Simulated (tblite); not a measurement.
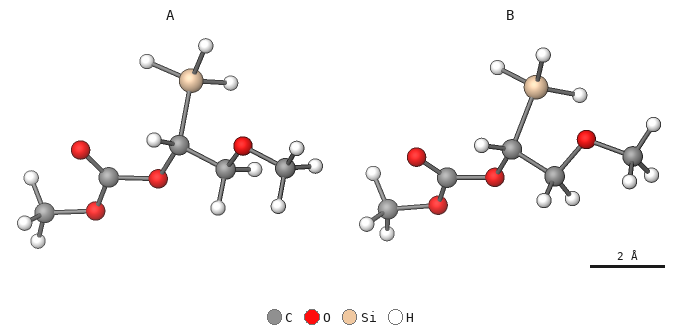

Two geometries of C₅H₁₂O₄Si, drawn at one scale. One is the start of a relaxation, the other its converged end. A ball-and-stick model, seen at a tilt.

Theory: GFN2-xTB geometry optimisation, gas phase in tblite 0.8.0. 

**Which of the two is the end point?**

Structure B is the relaxed one. The atom that moves furthest after the best rigid fit is an H atom (1.35 Å). By element the largest moves are H 1.35 Å, C 0.61 Å, O 0.42 Å, Si 0.41 Å. Some distances before and after: O–Si 3.310 → 2.604 Å, C–O 1.363 → 1.323 Å, C–O 1.230 → 1.200 Å, H–Si 1.485 → 1.456 Å. Among the angles between lasting bonds that change: Si–C–H 105.6° → 111.8°, O–C–C 111.3° → 105.3°, H–Si–H 109.1° → 114.6°. Among other motions, groups turn about C–C by about 45°. After 137 geometry steps the energy has fallen by 6.91 kcal/mol. Cost: 1.8 s on 1 thread of Intel(R) Xeon(R) Platinum 8488C (shared host).
